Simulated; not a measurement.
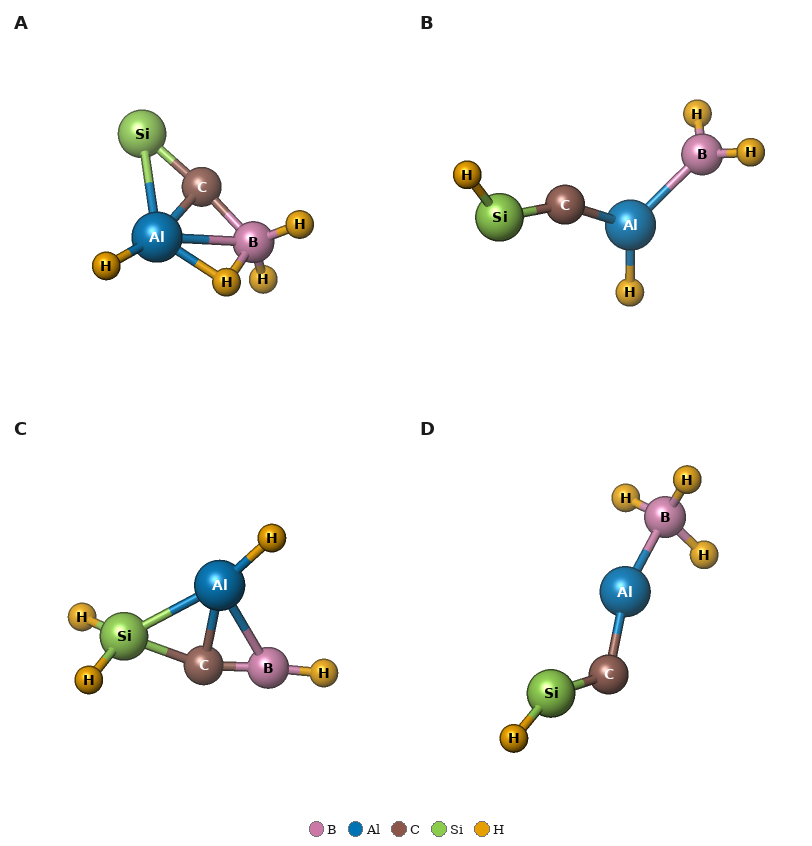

4 stationary structures of one formula. Geometries: PBE0-D4/def2-TZVP. Electronic energies: RHF-CCSD(T) (frozen core)/def2-TZVPP, without zero-point energy. No frequency run is at hand to confirm each as a minimum. Each is one conformer, not always the lowest.

> Which is lowest in energy, and by how much?

C is lowest (Cs); A lies 3.5 kcal/mol above it (Cs), D lies 57.5 kcal/mol above it, B lies 65.7 kcal/mol above it (Cs).

Run times: 4 timed runs behind this (CCSD(T)/def2-TZVPP; inputs of 8 atoms) took 33 to 40 s of wall time each, on 2 threads of Arm Neoverse V2. The hosts were shared with other jobs. The program was a development build.
